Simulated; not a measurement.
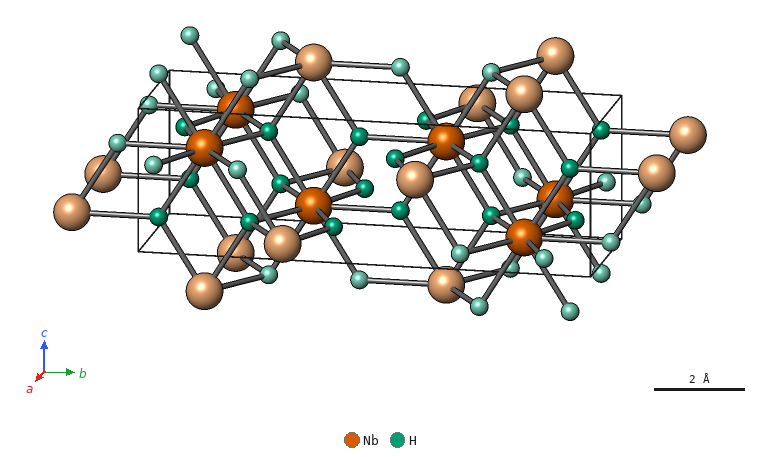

**Figure 1.** The structure (ball-and-stick view of the cell 2 times as large as that of the calculation, set on its symmetry axes, seen slightly off an axis; neighbours outside the cell are drawn fainter).

**NbH₃: single-point calculation**

The run: single-point calculation of NbH₃ (8 atoms in the cell). Method and program: DFT, b3-lyp, plane waves, PAW.

The structure was made by swapping elements on the sites of another compound; it need not be a known phase.

### Input
```yaml
crystal:
  lattice:
    - [1.669830568, -5.177182746, 0.0]
    - [1.669830568, 5.177182746, 0.0]
    - [0.0, 0.0, 3.3229680315]
  atoms:
    - { symbol: Nb, position: [0.8535458091, 0.1464541909, 0.75] }
    - { symbol: Nb, position: [0.1464541909, 0.8535458091, 0.25] }
    - { symbol: H, position: [0.5682563651, 0.4317436349, 0.25] }
    - { symbol: H, position: [0.4317436349, 0.5682563651, 0.75] }
    - { symbol: H, position: [0.9547943739, 0.0452056261, 0.25] }
    - { symbol: H, position: [0.2460699618, 0.7539300382, 0.75] }
    - { symbol: H, position: [0.0452056261, 0.9547943739, 0.75] }
    - { symbol: H, position: [0.7539300382, 0.2460699618, 0.25] }
basis:
  ecutwfc: 420
kpoints:
  mp_grid: { grid: [12, 12, 12] }
hamiltonian:
  xc: b3-lyp
scf:
  occupations: { method: gaussian, width: 0.1 }
  max_iter: 60
output:
  forces: true
  eigenvalues: true
  stress: true
```

Launch command:
```bash
dft run input.yaml --threads 1 --pin off --max-ram 2560MiB --backend cpu --events-out ev --progress --plain --runs-dir out
```

### The program's output
```
Error: YAML parse error: error: line 20 column 7: hamiltonian.xc: unknown variant `b3-lyp`, expected one of `lda`, `lda-pw`, `pw92`, `pbe`, `pbesol`, `rpbe`, `revpbe`, `blyp`, `pbe0`, `revpbe0`, `b3lyp`, `b3lyp5`, `hse06`, `wpbeh`, `hiss`, `lc_wpbe`, `cam_b3lyp`, `hf`, `r2scan`, `r2scanh`, `r2scan0`, `r2scan50`
  --> <input>:20:7
   |
18 |   mp_grid: { grid: [12, 12, 12] }
19 | hamiltonian:
20 |   xc: b3-lyp
   |       ^ hamiltonian.xc: unknown variant `b3-lyp`, expected one of `lda`, `lda-pw`, `pw92`, `pbe`, `pbesol`, `rpbe`, `revpbe`, `blyp`, `pbe0`, `revpbe0`, `b3lyp`, `b3lyp5`, `hse06`, `wpbeh`, `hiss`, `lc_wpbe`, `cam_b3lyp`, `hf`, `r2scan`, `r2scanh`, `r2scan0`, `r2scan50`
21 | scf:
22 |   occupations: { method: gaussian, width: 0.1 }
   |
```

### What the run reported

| quantity | value |
| --- | --- |
| outcome | refused by the program |
| space group (tolerance 0.01 Å) | Cmcm (63) |
| hardware | 1 thread of Intel Xeon (Granite Rapids), 192 GiB of memory available, shared host |

### What went wrong

This input holds a deliberate fault: an unknown functional (`hamiltonian.xc`). The program refused the input: “YAML parse error: error: line 20 column 7: hamiltonian.xc: unknown variant `b3-lyp`, expected one of `lda`, `lda-pw`, `pw92`, `pbe`, `pbesol`, `rpbe`, `revpbe`, `blyp`, `pbe0`, `revpbe0`, `b3lyp`, `b3lyp5`, `hse06`, `wpbeh`, `hiss`, `lc_wpbe`, `cam_b3lyp`, `hf`, `r2scan`, `r2scanh`, `r2scan0`, `r2scan50` …”

The run behind this (8 atoms in its input) lasted 0.02 s of wall time on one thread of Intel Xeon 6975P-C (Granite Rapids). The machine was shared, and the program was a development build.
